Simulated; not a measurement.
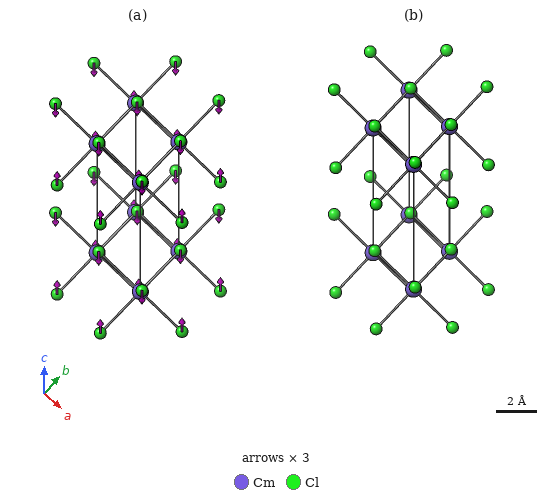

The structure of a crystal of CmCl$_{2}$ (built on the CdI2 type) (coarse preliminary run) before (left) and after (right) a relaxation, at one scale. The purple arrows give the displacements (the part carried along by the change of the cell is left out), magnified 3 times.

A ball-and-stick model of the cell of the calculation, seen from a free direction.

Level of theory: DFT PBEsol, scalar-relativistic, plane waves, PAW. Settings: plane-wave cutoff 420 eV; k-point mesh 6 × 6 × 4; occupations gaussian; smearing width 0.05 eV; collinear spin; cell relaxed at fixed volume; force threshold 0.04 eV/Å; at most 40 steps.

**What changed between the two?**

After 4 accepted moves (5 points after the start) the energy has fallen by 0.295 eV per cell of the calculation. Largest force component: 0.85 eV/Å at the start, 0.00017 eV/Å at the end. The pressure goes from −5.08 to −0.36 GPa. The SCF was repeated once at an unchanged geometry on a basis and grid sized afresh for the cell, which shifted the energy by 6.3 meV per cell of the calculation at most. The largest moves relative to the cell, 0.29 Å, are those of Cl atoms. Cm stays in place. The drawn cell changes at constant volume: a = b 4.125 → 3.858 Å (−6.5 %), c 6.654 → 7.608 Å (+14.3 %). Near-neighbour distances that change, for instance: Cl–Cm 2.913 → 2.758 Å. The space group stays P-3m1 (No. 164). The run may lie on a higher electronic state than the lowest, so the end point isn't shown to be the ground-state structure.

A run of the PBEsol fixed-volume relaxation behind this (3 atoms in its input) took 24 s of wall time on 4 threads of Arm Neoverse V1, with a peak memory of 0.49 GiB. Command: `dft run input.yaml --threads 4 --pin off --max-ram 4096MiB --backend cpu --events-out ev --progress --plain --runs-dir out`. The host was shared with other jobs. The program was a development build.
